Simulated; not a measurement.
**Single-point calculation, with input and output: SeO₂ (charge +1)**

The run: single-point calculation of SeO₂ (selenium dioxide), charge +1, multiplicity 2. Method and program: revPBE/STO-3G, UKS.

The geometry is that of the parent species in another charge or spin state. The geometry comes from this level: GFN2-xTB.

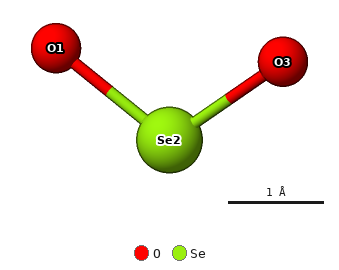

**Figure 1.** The input geometry (ball-and-stick view, seen at a tilt; atoms are numbered from 1 in the order of the input).

### The input
```yaml
crystal:
  periodic: [false, false, false]
  atoms:
    - {symbol: O, position_ang: [0.451050, -1.230020, 0.101400]}
    - {symbol: Se, position_ang: [-0.535420, -0.070350, -0.271180]}
    - {symbol: O, position_ang: [0.084370, 1.300380, 0.169780]}
basis:
  gaussian:
    orbitals: STO-3G
total_charge: 1
magnetization:
  spin_polarized: true
  initial_magnetization: 1
hamiltonian:
  xc: {name: revPBE}
accuracy: high
```

Command:
```bash
dft run in.yaml --threads 1 --pin off --max-ram 2610MiB --events-out events.jsonl --progress --plain --runs-dir runs
```

### Log
```
Functional definition: revPBE
  name "revPBE"
  parameter kappa = 1.245
  parameter beta = 0.06672455060314922
  exchange = pbe_x(kappa = kappa, mu = beta*pi^2/3)
  correlation = pbe_c(beta = beta)
433 factors; integrals over basis functions are off by at most 6.9e-8 eV
mean field evaluation 1: about -68629.1847 eV, gradient 4.1e1 eV
mean field evaluation 2: about -68612.9807 eV, gradient 5.2e1 eV
mean field evaluation 4: about -68641.3851 eV, gradient 1.2e1 eV
mean field evaluation 8: about -68642.0925 eV, gradient 6.0e-2 eV
mean field evaluation 16: about -68642.0925 eV, gradient 1.8e-5 eV
mean field evaluation 32: about -68642.0466 eV, gradient 2.6e0 eV
mean field evaluation 64: about -68641.9632 eV, gradient 1.3e0 eV
mean field -68642.09251790 eV, -2522.5503727513 hartree, gradient 2.0e-8 eV, S^2 0.755376; 10 other end points of the search recorded, 0 dependent functions left out
reference -68642.09251922 eV, -2522.5503728001 hartree; 25, 24 occupied and 3, 4 virtual orbitals, 433 factors
Total energy: -68642.09251922 eV, -2522.5503728001 hartree
```

### Key numbers

| quantity | value |
| --- | --- |
| outcome | converged |
| total energy | −2522.550373 hartree |
| basis functions | 28 |
| ⟨S²⟩ | 0.755 |
| SCF solution under orbital rotations | stable |
| hardware | 1 thread of Arm Neoverse V1, 24 GiB of memory available, shared host |
| wall time | 6.3 s |
| peak memory | 0.12 GiB |
